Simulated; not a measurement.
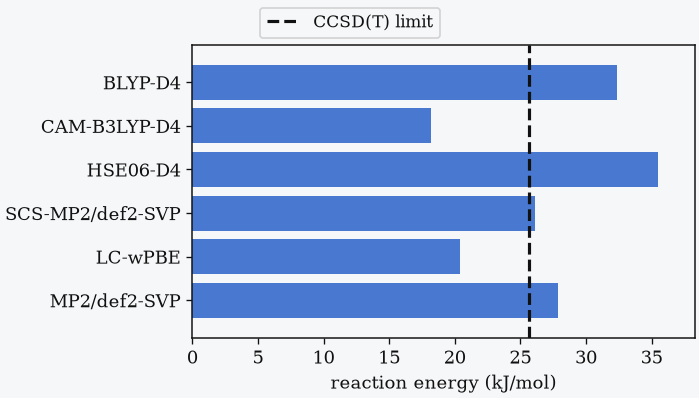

Electronic reaction energy of C₃H₉AlSi (C[Si]1([AlH2])CC1) + CH₄ (C) → C₄H₁₀Si (C[Si]1(C)CC1) + AlH₃ ([AlH3]) (SMILES in brackets) at several levels (functionals in def2-TZVPP unless a basis is named), isolated molecules at PBE0-D4 triple-zeta geometries, minima by their frequencies, no zero-point or thermal terms. The line is frozen-core CCSD(T) at the basis limit (MP2 extrapolated from triple and quadruple zeta, plus CCSD(T) less MP2 in a smaller set). No dispersion term is added to LC-wPBE. The distance of SCS-MP2/def2-SVP and MP2/def2-SVP to the limit includes basis error.

**What range do the values span, the line included?**

From 18.2 kJ/mol (CAM-B3LYP-D4) to 35.5 kJ/mol (HSE06-D4).

**Give the values.**

```csv
level,kJ/mol,less CCSD(T) limit
BLYP-D4,32.4,6.7
CAM-B3LYP-D4,18.2,−7.4
HSE06-D4,35.5,9.8
SCS-MP2/def2-SVP,26.1,0.5
LC-wPBE,20.4,−5.2
MP2/def2-SVP,27.8,2.2
CCSD(T) limit,25.6,0.0
```
